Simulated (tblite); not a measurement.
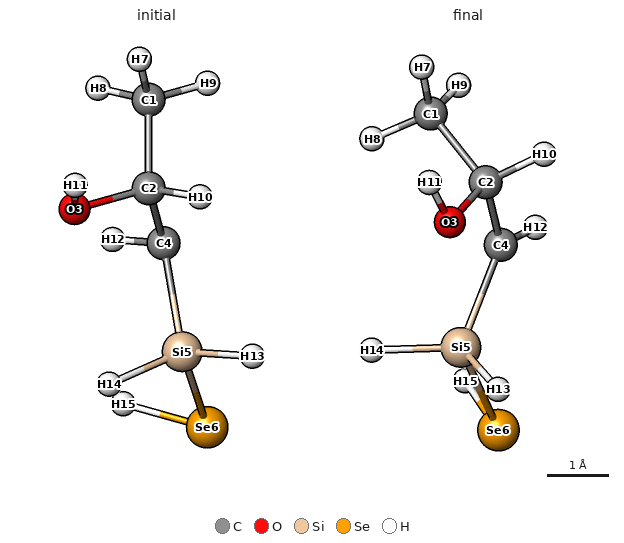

The structure of C$_{3}$H$_{9}$OSeSi (multiplicity 2) before (left) and after (right) a relaxation, at one scale.

A ball-and-stick model, seen from a free direction.

Level of theory: GFN2-xTB geometry optimisation, gas phase (tblite). 

Q: What changed between the two?

A: The largest move after the best rigid fit is that of H12, 1.83 Å. By element the largest moves are H 1.83 Å, O 1.19 Å, Si 0.56 Å, C 0.55 Å, Se 0.38 Å. Among the contacts that change: O3–Si5 3.213 → 2.713 Å, Se6–H15 1.546 → 1.430 Å, C2–C4 1.533 → 1.472 Å, Si5–Se6 2.271 → 2.318 Å. Among the angles between lasting bonds that change: Si5–C4–H12 110.1° → 126.3°, Se6–Si5–H13 109.6° → 101.9°, C2–C4–H12 111.1° → 117.7°. Among other motions, groups turn about C2–O3 by about 30°. Over 145 geometry steps the energy falls by 16.2 kcal/mol. Cost: 0.79 s on 1 thread of Arm Neoverse V2, with other jobs on the host.
